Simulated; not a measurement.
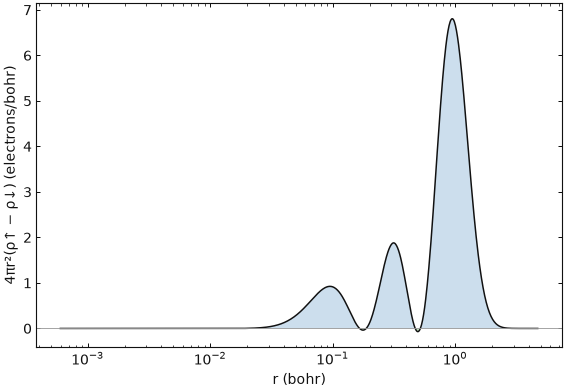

System: Po¹¹⁺ (Z = 84, 73 electrons), configuration [Xe] 4f14 5d5 (high spin). Computed with the in-house radial solver: scalar-relativistic Kohn-Sham, PBE, spin-polarised, spherical densities, point nucleus.

The plot shows the radial spin density.

> What does the plot show?

The curve integrates to 5 unpaired electrons, held by 5d (+5). Its largest value, 6.81 electrons/bohr, lies near r = 0.95 bohr. Regions of the opposite sign hold 0.0028 electrons in all, from the polarisation of filled shells.

Cost: the run behind this took 0.41 s of wall time on one thread of Arm Neoverse N1. The host was shared, so the time is rough.
